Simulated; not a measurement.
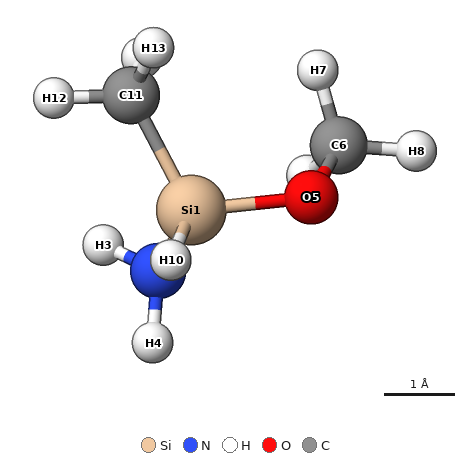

Figure 1. The structure as given in the input (ball-and-stick view, seen at a tilt; atoms are numbered from 1 in the order of the input). Bond lengths as drawn: C–H 1.08 to 1.12 Å, C–O 1.47 Å, C–Si 1.86 Å, H–N 1.02 to 1.04 Å, H–Si 1.46 Å, N–Si 1.74 Å and O–Si 1.73 Å.

**Molecular dynamics, with input and output: C2H9NOSi (part 1 of 3)**

The run: molecular dynamics of C2H9NOSi. Method and program: RKS CAM-B3LYP/STO-3G.

It belongs to a series of runs on one base structure; here: dynamics from the last frame of an earlier run. Figures and captions count atoms from 1; the log counts them from 0 in places.

Input file
```yaml
crystal:
  periodic: [false, false, false]
  atoms:
    - { symbol: Si, position_ang: [-0.057159, 0.000504, -0.017406] }
    - { symbol: "N", position_ang: [0.2643, -0.267819, 1.67097] }
    - { symbol: H, position_ang: [-0.254953, -1.017466, 2.132669] }
    - { symbol: H, position_ang: [0.277123, 0.599324, 2.244004] }
    - { symbol: O, position_ang: [1.43859, 0.169184, -0.868234] }
    - { symbol: C, position_ang: [2.212009, -1.072978, -0.688479] }
    - { symbol: H, position_ang: [1.765839, -1.92509, -1.262328] }
    - { symbol: H, position_ang: [3.245915, -0.868328, -1.052077] }
    - { symbol: H, position_ang: [2.267374, -1.374366, 0.381421] }
    - { symbol: H, position_ang: [-0.758548, 1.256757, -0.278288] }
    - { symbol: C, position_ang: [-1.0254, -1.471401, -0.614067] }
    - { symbol: H, position_ang: [-2.047595, -1.572702, -0.190134] }
    - { symbol: H, position_ang: [-1.17231, -1.476988, -1.684049] }
    - { symbol: H, position_ang: [-0.544757, -2.446855, -0.371731] }
basis:
  gaussian: { orbitals: STO-3G }
hamiltonian:
  xc: cam_b3lyp
md:
  timestep: 1.0
  n_steps: 250
  ensemble: nve
  temperature: 2000.0
  initial_velocities: maxwell_boltzmann
  seed: 961636
```

Launched with:
```bash
dft run input.yaml --threads 1 --pin off --max-ram 2048MiB --backend cpu --events-out ev --progress --plain --runs-dir out
```

Log
```
Engine: dft, x86_64-unknown-linux-gnu
Functional definition: CAM-B3LYP
  parameter alpha = 0.19
  parameter beta = 0.46
  parameter omega = 0.33/bohr
  parameter ac = 0.81
  exchange = (1 - alpha - beta)*b88_x + beta*b88_x_sr(omega) + alpha*exact_x + beta*exact_x_lr(omega)
  correlation = (1 - ac)*vwn5_c + ac*lyp_c
554 factors; integrals over basis functions are off by at most 1.2e-5 eV
232 factors; integrals over basis functions are off by at most 7.6e-7 eV
mean field evaluation 1: about -13464.9583 eV, gradient 2.8e1 eV
mean field evaluation 2: about -13466.0857 eV, gradient 2.3e1 eV
mean field evaluation 4: about -13467.5532 eV, gradient 8.2e-1 eV
mean field evaluation 8: about -13467.4842 eV, gradient 1.9e-2 eV
mean field -13467.48424089 eV, -494.9209172639 hartree, gradient 4.4e-5 eV, S^2 0.000000; 0 other end points of the search recorded, 0 dependent functions left out
the calculation of the forces begins
reference -13467.48434565 eV, -494.9209211139 hartree; 25, 25 occupied and 13, 13 virtual orbitals, 554 factors
md step     0: t =     0.00 fs  T =  2000.0 K  F+E_penalty+E_count = -13467.48424089 eV  E_kin = 3.102240 eV  conserved = -13464.38200091 eV  (21 SCF iters)
these checks for a lower state are left out or cut short: starts, cluster_reference, orbital_swaps, neighbouring_geometries, increment
554 factors; integrals over basis functions are off by at most 1.4e-5 eV
232 factors; integrals over basis functions are off by at most 6.0e-7 eV
mean field evaluation 16: about -13466.7800 eV, gradient 1.8e-1 eV
mean field -13466.78012311 eV, -494.8950414129 hartree, gradient 2.0e-5 eV, S^2 0.000000; 0 other end points of the search recorded, 0 dependent functions left out
the calculation of the forces begins
reference -13466.78022793 eV, -494.8950452649 hartree; 25, 25 occupied and 13, 13 virtual orbitals, 554 factors
md step     1: t =     1.00 fs  T =  1605.7 K  F+E_penalty+E_count = -13466.78012311 eV  E_kin = 2.490619 eV  conserved = -13464.28950368 eV  (25 SCF iters)
[... from here on the SCF iterations and repeated set-up lines of each step are left out, up to the last step ...]
md step     2: t =     2.00 fs  T =  1280.9 K  F+E_penalty+E_count = -13466.22136767 eV  E_kin = 1.986767 eV  conserved = -13464.23460088 eV  (24 SCF iters)
md step     3: t =     3.00 fs  T =  1380.7 K  F+E_penalty+E_count = -13466.47495320 eV  E_kin = 2.141598 eV  conserved = -13464.33335568 eV  (25 SCF iters)
md step     4: t =     4.00 fs  T =  1235.1 K  F+E_penalty+E_count = -13466.21895858 eV  E_kin = 1.915777 eV  conserved = -13464.30318180 eV  (25 SCF iters)
md step     5: t =     5.00 fs  T =   894.2 K  F+E_penalty+E_count = -13465.66302077 eV  E_kin = 1.386950 eV  conserved = -13464.27607117 eV  (25 SCF iters)
md step     6: t =     6.00 fs  T =   647.5 K  F+E_penalty+E_count = -13465.25363241 eV  E_kin = 1.004422 eV  conserved = -13464.24921014 eV  (26 SCF iters)
md step     7: t =     7.00 fs  T =   732.8 K  F+E_penalty+E_count = -13465.38912878 eV  E_kin = 1.136672 eV  conserved = -13464.25245678 eV  (27 SCF iters)
md step     8: t =     8.00 fs  T =  1108.5 K  F+E_penalty+E_count = -13466.01583804 eV  E_kin = 1.719396 eV  conserved = -13464.29644202 eV  (25 SCF iters)
md step     9: t =     9.00 fs  T =  1341.8 K  F+E_penalty+E_count = -13466.44219476 eV  E_kin = 2.081313 eV  conserved = -13464.36088179 eV  (25 SCF iters)
md step    10: t =    10.00 fs  T =  1148.1 K  F+E_penalty+E_count = -13466.02158009 eV  E_kin = 1.780801 eV  conserved = -13464.24077907 eV  (25 SCF iters)
md step    11: t =    11.00 fs  T =  1278.8 K  F+E_penalty+E_count = -13466.27610467 eV  E_kin = 1.983614 eV  conserved = -13464.29249058 eV  (24 SCF iters)
md step    12: t =    12.00 fs  T =  1550.7 K  F+E_penalty+E_count = -13466.75255777 eV  E_kin = 2.405259 eV  conserved = -13464.34729876 eV  (25 SCF iters)
md step    13: t =    13.00 fs  T =  1392.5 K  F+E_penalty+E_count = -13466.45352977 eV  E_kin = 2.159888 eV  conserved = -13464.29364162 eV  (25 SCF iters)
md step    14: t =    14.00 fs  T =  1125.1 K  F+E_penalty+E_count = -13466.01159122 eV  E_kin = 1.745128 eV  conserved = -13464.26646324 eV  (27 SCF iters)
md step    15: t =    15.00 fs  T =  1026.2 K  F+E_penalty+E_count = -13465.85879463 eV  E_kin = 1.591775 eV  conserved = -13464.26701963 eV  (27 SCF iters)
md step    16: t =    16.00 fs  T =  1111.3 K  F+E_penalty+E_count = -13466.00265728 eV  E_kin = 1.723691 eV  conserved = -13464.27896664 eV  (24 SCF iters)
md step    17: t =    17.00 fs  T =  1266.1 K  F+E_penalty+E_count = -13466.25791673 eV  E_kin = 1.963856 eV  conserved = -13464.29406096 eV  (26 SCF iters)
md step    18: t =    18.00 fs  T =  1294.2 K  F+E_penalty+E_count = -13466.34471362 eV  E_kin = 2.007424 eV  conserved = -13464.33728964 eV  (26 SCF iters)
md step    19: t =    19.00 fs  T =  1000.4 K  F+E_penalty+E_count = -13465.82728131 eV  E_kin = 1.551732 eV  conserved = -13464.27554902 eV  (27 SCF iters)
md step    20: t =    20.00 fs  T =   901.6 K  F+E_penalty+E_count = -13465.65638618 eV  E_kin = 1.398460 eV  conserved = -13464.25792607 eV  (27 SCF iters)
md step    21: t =    21.00 fs  T =  1065.2 K  F+E_penalty+E_count = -13465.99550011 eV  E_kin = 1.652246 eV  conserved = -13464.34325388 eV  (27 SCF iters)
md step    22: t =    22.00 fs  T =   907.3 K  F+E_penalty+E_count = -13465.69398044 eV  E_kin = 1.407325 eV  conserved = -13464.28665516 eV  (27 SCF iters)
md step    23: t =    23.00 fs  T =   703.4 K  F+E_penalty+E_count = -13465.34365149 eV  E_kin = 1.091039 eV  conserved = -13464.25261233 eV  (28 SCF iters)
md step    24: t =    24.00 fs  T =   740.6 K  F+E_penalty+E_count = -13465.42521428 eV  E_kin = 1.148830 eV  conserved = -13464.27638384 eV  (29 SCF iters)
md step    25: t =    25.00 fs  T =   882.5 K  F+E_penalty+E_count = -13465.65537807 eV  E_kin = 1.368888 eV  conserved = -13464.28648992 eV  (27 SCF iters)
md step    26: t =    26.00 fs  T =  1017.4 K  F+E_penalty+E_count = -13465.85959380 eV  E_kin = 1.578145 eV  conserved = -13464.28144921 eV  (27 SCF iters)
md step    27: t =    27.00 fs  T =  1152.2 K  F+E_penalty+E_count = -13466.08353804 eV  E_kin = 1.787124 eV  conserved = -13464.29641430 eV  (27 SCF iters)
md step    28: t =    28.00 fs  T =  1186.2 K  F+E_penalty+E_count = -13466.14795128 eV  E_kin = 1.839945 eV  conserved = -13464.30800608 eV  (25 SCF iters)
md step    29: t =    29.00 fs  T =  1176.2 K  F+E_penalty+E_count = -13466.07561820 eV  E_kin = 1.824436 eV  conserved = -13464.25118198 eV  (25 SCF iters)
md step    30: t =    30.00 fs  T =  1368.5 K  F+E_penalty+E_count = -13466.44528098 eV  E_kin = 2.122744 eV  conserved = -13464.32253709 eV  (26 SCF iters)
md step    31: t =    31.00 fs  T =  1361.2 K  F+E_penalty+E_count = -13466.43938168 eV  E_kin = 2.111456 eV  conserved = -13464.32792578 eV  (25 SCF iters)
md step    32: t =    32.00 fs  T =  1035.4 K  F+E_penalty+E_count = -13465.87508998 eV  E_kin = 1.606026 eV  conserved = -13464.26906359 eV  (26 SCF iters)
md step    33: t =    33.00 fs  T =   799.3 K  F+E_penalty+E_count = -13465.50361228 eV  E_kin = 1.239821 eV  conserved = -13464.26379135 eV  (26 SCF iters)
md step    34: t =    34.00 fs  T =   763.3 K  F+E_penalty+E_count = -13465.46020309 eV  E_kin = 1.183930 eV  conserved = -13464.27627322 eV  (27 SCF iters)
md step    35: t =    35.00 fs  T =   824.7 K  F+E_penalty+E_count = -13465.55713586 eV  E_kin = 1.279156 eV  conserved = -13464.27797974 eV  (24 SCF iters)
md step    36: t =    36.00 fs  T =   926.9 K  F+E_penalty+E_count = -13465.72772837 eV  E_kin = 1.437792 eV  conserved = -13464.28993675 eV  (26 SCF iters)
md step    37: t =    37.00 fs  T =   962.1 K  F+E_penalty+E_count = -13465.80046844 eV  E_kin = 1.492336 eV  conserved = -13464.30813196 eV  (26 SCF iters)
md step    38: t =    38.00 fs  T =   928.9 K  F+E_penalty+E_count = -13465.69274736 eV  E_kin = 1.440807 eV  conserved = -13464.25193987 eV  (25 SCF iters)
md step    39: t =    39.00 fs  T =  1173.6 K  F+E_penalty+E_count = -13466.11455514 eV  E_kin = 1.820430 eV  conserved = -13464.29412532 eV  (25 SCF iters)
md step    40: t =    40.00 fs  T =  1423.8 K  F+E_penalty+E_count = -13466.54766239 eV  E_kin = 2.208431 eV  conserved = -13464.33923106 eV  (26 SCF iters)
md step    41: t =    41.00 fs  T =  1331.8 K  F+E_penalty+E_count = -13466.34026321 eV  E_kin = 2.065843 eV  conserved = -13464.27442010 eV  (25 SCF iters)
md step    42: t =    42.00 fs  T =  1231.2 K  F+E_penalty+E_count = -13466.19233452 eV  E_kin = 1.909693 eV  conserved = -13464.28264177 eV  (25 SCF iters)
md step    43: t =    43.00 fs  T =  1164.9 K  F+E_penalty+E_count = -13466.10001116 eV  E_kin = 1.806916 eV  conserved = -13464.29309501 eV  (26 SCF iters)
md step    44: t =    44.00 fs  T =  1045.9 K  F+E_penalty+E_count = -13465.90126978 eV  E_kin = 1.622334 eV  conserved = -13464.27893550 eV  (26 SCF iters)
md step    45: t =    45.00 fs  T =   950.0 K  F+E_penalty+E_count = -13465.75617311 eV  E_kin = 1.473606 eV  conserved = -13464.28256742 eV  (26 SCF iters)
md step    46: t =    46.00 fs  T =   874.9 K  F+E_penalty+E_count = -13465.64451098 eV  E_kin = 1.357093 eV  conserved = -13464.28741845 eV  (27 SCF iters)
md step    47: t =    47.00 fs  T =   882.7 K  F+E_penalty+E_count = -13465.62211940 eV  E_kin = 1.369246 eV  conserved = -13464.25287296 eV  (26 SCF iters)
md step    48: t =    48.00 fs  T =  1106.8 K  F+E_penalty+E_count = -13466.03980477 eV  E_kin = 1.716750 eV  conserved = -13464.32305440 eV  (26 SCF iters)
md step    49: t =    49.00 fs  T =  1112.7 K  F+E_penalty+E_count = -13466.05690683 eV  E_kin = 1.725863 eV  conserved = -13464.33104417 eV  (26 SCF iters)
md step    50: t =    50.00 fs  T =   904.4 K  F+E_penalty+E_count = -13465.64535377 eV  E_kin = 1.402858 eV  conserved = -13464.24249570 eV  (27 SCF iters)
md step    51: t =    51.00 fs  T =   960.1 K  F+E_penalty+E_count = -13465.79499289 eV  E_kin = 1.489257 eV  conserved = -13464.30573559 eV  (27 SCF iters)
md step    52: t =    52.00 fs  T =   998.6 K  F+E_penalty+E_count = -13465.84307848 eV  E_kin = 1.548940 eV  conserved = -13464.29413851 eV  (27 SCF iters)
md step    53: t =    53.00 fs  T =   953.9 K  F+E_penalty+E_count = -13465.75501068 eV  E_kin = 1.479641 eV  conserved = -13464.27536979 eV  (26 SCF iters)
md step    54: t =    54.00 fs  T =   961.0 K  F+E_penalty+E_count = -13465.77499755 eV  E_kin = 1.490686 eV  conserved = -13464.28431145 eV  (23 SCF iters)
md step    55: t =    55.00 fs  T =  1005.0 K  F+E_penalty+E_count = -13465.83648474 eV  E_kin = 1.558856 eV  conserved = -13464.27762856 eV  (26 SCF iters)
md step    56: t =    56.00 fs  T =  1156.7 K  F+E_penalty+E_count = -13466.07001166 eV  E_kin = 1.794237 eV  conserved = -13464.27577485 eV  (25 SCF iters)
md step    57: t =    57.00 fs  T =  1304.9 K  F+E_penalty+E_count = -13466.37426488 eV  E_kin = 2.024104 eV  conserved = -13464.35016136 eV  (25 SCF iters)
md step    58: t =    58.00 fs  T =  1108.7 K  F+E_penalty+E_count = -13465.98487968 eV  E_kin = 1.719718 eV  conserved = -13464.26516202 eV  (24 SCF iters)
md step    59: t =    59.00 fs  T =  1069.5 K  F+E_penalty+E_count = -13465.93415147 eV  E_kin = 1.658848 eV  conserved = -13464.27530323 eV  (25 SCF iters)
md step    60: t =    60.00 fs  T =  1206.5 K  F+E_penalty+E_count = -13466.19652856 eV  E_kin = 1.871366 eV  conserved = -13464.32516241 eV  (25 SCF iters)
md step    61: t =    61.00 fs  T =  1102.7 K  F+E_penalty+E_count = -13465.99994007 eV  E_kin = 1.710444 eV  conserved = -13464.28949645 eV  (25 SCF iters)
md step    62: t =    62.00 fs  T =   922.8 K  F+E_penalty+E_count = -13465.70844785 eV  E_kin = 1.431369 eV  conserved = -13464.27707871 eV  (25 SCF iters)
md step    63: t =    63.00 fs  T =   811.6 K  F+E_penalty+E_count = -13465.53496630 eV  E_kin = 1.258922 eV  conserved = -13464.27604415 eV  (25 SCF iters)
md step    64: t =    64.00 fs  T =   843.8 K  F+E_penalty+E_count = -13465.56455955 eV  E_kin = 1.308869 eV  conserved = -13464.25569067 eV  (25 SCF iters)
md step    65: t =    65.00 fs  T =  1114.5 K  F+E_penalty+E_count = -13466.02500350 eV  E_kin = 1.728795 eV  conserved = -13464.29620856 eV  (25 SCF iters)
md step    66: t =    66.00 fs  T =  1270.8 K  F+E_penalty+E_count = -13466.32857996 eV  E_kin = 1.971108 eV  conserved = -13464.35747160 eV  (25 SCF iters)
md step    67: t =    67.00 fs  T =  1057.2 K  F+E_penalty+E_count = -13465.88108494 eV  E_kin = 1.639797 eV  conserved = -13464.24128838 eV  (25 SCF iters)
md step    68: t =    68.00 fs  T =  1154.0 K  F+E_penalty+E_count = -13466.08029431 eV  E_kin = 1.790046 eV  conserved = -13464.29024809 eV  (25 SCF iters)
md step    69: t =    69.00 fs  T =  1381.2 K  F+E_penalty+E_count = -13466.47706229 eV  E_kin = 2.142419 eV  conserved = -13464.33464367 eV  (26 SCF iters)
md step    70: t =    70.00 fs  T =  1256.7 K  F+E_penalty+E_count = -13466.24622577 eV  E_kin = 1.949302 eV  conserved = -13464.29692376 eV  (26 SCF iters)
md step    71: t =    71.00 fs  T =   985.0 K  F+E_penalty+E_count = -13465.80110718 eV  E_kin = 1.527785 eV  conserved = -13464.27332187 eV  (27 SCF iters)
md step    72: t =    72.00 fs  T =   815.1 K  F+E_penalty+E_count = -13465.52318185 eV  E_kin = 1.264336 eV  conserved = -13464.25884569 eV  (27 SCF iters)
md step    73: t =    73.00 fs  T =   894.1 K  F+E_penalty+E_count = -13465.64527312 eV  E_kin = 1.386910 eV  conserved = -13464.25836268 eV  (24 SCF iters)
md step    74: t =    74.00 fs  T =  1171.7 K  F+E_penalty+E_count = -13466.12291901 eV  E_kin = 1.817408 eV  conserved = -13464.30551094 eV  (26 SCF iters)
md step    75: t =    75.00 fs  T =  1242.1 K  F+E_penalty+E_count = -13466.28036268 eV  E_kin = 1.926676 eV  conserved = -13464.35368678 eV  (27 SCF iters)
md step    76: t =    76.00 fs  T =   891.6 K  F+E_penalty+E_count = -13465.64288955 eV  E_kin = 1.383035 eV  conserved = -13464.25985430 eV  (27 SCF iters)
md step    77: t =    77.00 fs  T =   841.2 K  F+E_penalty+E_count = -13465.54989098 eV  E_kin = 1.304798 eV  conserved = -13464.24509268 eV  (27 SCF iters)
md step    78: t =    78.00 fs  T =  1220.3 K  F+E_penalty+E_count = -13466.22466363 eV  E_kin = 1.892762 eV  conserved = -13464.33190188 eV  (27 SCF iters)
md step    79: t =    79.00 fs  T =  1343.5 K  F+E_penalty+E_count = -13466.40428852 eV  E_kin = 2.083873 eV  conserved = -13464.32041553 eV  (27 SCF iters)
md step    80: t =    80.00 fs  T =  1137.0 K  F+E_penalty+E_count = -13466.05538656 eV  E_kin = 1.763684 eV  conserved = -13464.29170274 eV  (27 SCF iters)
md step    81: t =    81.00 fs  T =   856.7 K  F+E_penalty+E_count = -13465.59322521 eV  E_kin = 1.328770 eV  conserved = -13464.26445557 eV  (27 SCF iters)
md step    82: t =    82.00 fs  T =   772.2 K  F+E_penalty+E_count = -13465.44817108 eV  E_kin = 1.197742 eV  conserved = -13464.25042929 eV  (27 SCF iters)
md step    83: t =    83.00 fs  T =   988.0 K  F+E_penalty+E_count = -13465.81075366 eV  E_kin = 1.532574 eV  conserved = -13464.27817980 eV  (25 SCF iters)
md step    84: t =    84.00 fs  T =  1232.7 K  F+E_penalty+E_count = -13466.25161377 eV  E_kin = 1.912062 eV  conserved = -13464.33955180 eV  (26 SCF iters)
md step    85: t =    85.00 fs  T =  1070.7 K  F+E_penalty+E_count = -13465.98175526 eV  E_kin = 1.660860 eV  conserved = -13464.32089535 eV  (26 SCF iters)
md step    86: t =    86.00 fs  T =   859.4 K  F+E_penalty+E_count = -13465.55292705 eV  E_kin = 1.332989 eV  conserved = -13464.21993765 eV  (27 SCF iters)
md step    87: t =    87.00 fs  T =  1145.1 K  F+E_penalty+E_count = -13466.09589910 eV  E_kin = 1.776223 eV  conserved = -13464.31967561 eV  (25 SCF iters)
md step    88: t =    88.00 fs  T =  1365.4 K  F+E_penalty+E_count = -13466.43730551 eV  E_kin = 2.117930 eV  conserved = -13464.31937586 eV  (26 SCF iters)
md step    89: t =    89.00 fs  T =  1288.2 K  F+E_penalty+E_count = -13466.29460477 eV  E_kin = 1.998103 eV  conserved = -13464.29650182 eV  (26 SCF iters)
md step    90: t =    90.00 fs  T =  1085.4 K  F+E_penalty+E_count = -13465.95751868 eV  E_kin = 1.683532 eV  conserved = -13464.27398646 eV  (25 SCF iters)
md step    91: t =    91.00 fs  T =   964.0 K  F+E_penalty+E_count = -13465.75629186 eV  E_kin = 1.495289 eV  conserved = -13464.26100323 eV  (26 SCF iters)
md step    92: t =    92.00 fs  T =  1038.3 K  F+E_penalty+E_count = -13465.88036293 eV  E_kin = 1.610503 eV  conserved = -13464.26985983 eV  (23 SCF iters)
md step    93: t =    93.00 fs  T =  1204.5 K  F+E_penalty+E_count = -13466.17907101 eV  E_kin = 1.868294 eV  conserved = -13464.31077698 eV  (25 SCF iters)
md step    94: t =    94.00 fs  T =  1120.2 K  F+E_penalty+E_count = -13466.07687708 eV  E_kin = 1.737519 eV  conserved = -13464.33935770 eV  (26 SCF iters)
md step    95: t =    95.00 fs  T =   815.9 K  F+E_penalty+E_count = -13465.48683808 eV  E_kin = 1.265625 eV  conserved = -13464.22121305 eV  (27 SCF iters)
md step    96: t =    96.00 fs  T =   960.9 K  F+E_penalty+E_count = -13465.79242406 eV  E_kin = 1.490428 eV  conserved = -13464.30199568 eV  (26 SCF iters)
md step    97: t =    97.00 fs  T =  1208.9 K  F+E_penalty+E_count = -13466.20110334 eV  E_kin = 1.875191 eV  conserved = -13464.32591266 eV  (27 SCF iters)
md step    98: t =    98.00 fs  T =  1159.3 K  F+E_penalty+E_count = -13466.09445586 eV  E_kin = 1.798221 eV  conserved = -13464.29623453 eV  (26 SCF iters)
md step    99: t =    99.00 fs  T =   995.9 K  F+E_penalty+E_count = -13465.82006622 eV  E_kin = 1.544693 eV  conserved = -13464.27537330 eV  (28 SCF iters)
md step   100: t =   100.00 fs  T =   913.6 K  F+E_penalty+E_count = -13465.68595894 eV  E_kin = 1.417116 eV  conserved = -13464.26884319 eV  (27 SCF iters)
md step   101: t =   101.00 fs  T =   989.8 K  F+E_penalty+E_count = -13465.80500925 eV  E_kin = 1.535343 eV  conserved = -13464.26966621 eV  (27 SCF iters)
md step   102: t =   102.00 fs  T =  1182.4 K  F+E_penalty+E_count = -13466.13335158 eV  E_kin = 1.834053 eV  conserved = -13464.29929868 eV  (26 SCF iters)
md step   103: t =   103.00 fs  T =  1229.8 K  F+E_penalty+E_count = -13466.24133202 eV  E_kin = 1.907616 eV  conserved = -13464.33371623 eV  (27 SCF iters)
```

Time and hardware: the CAM-B3LYP/STO-3G dynamics run behind this (14 atoms in its input) took 5.1 min (wall time) on one thread of AMD EPYC 9R45 (Zen 5), with a peak memory of 0.13 GiB. The host was shared, so the time is rough. The program was a development build.
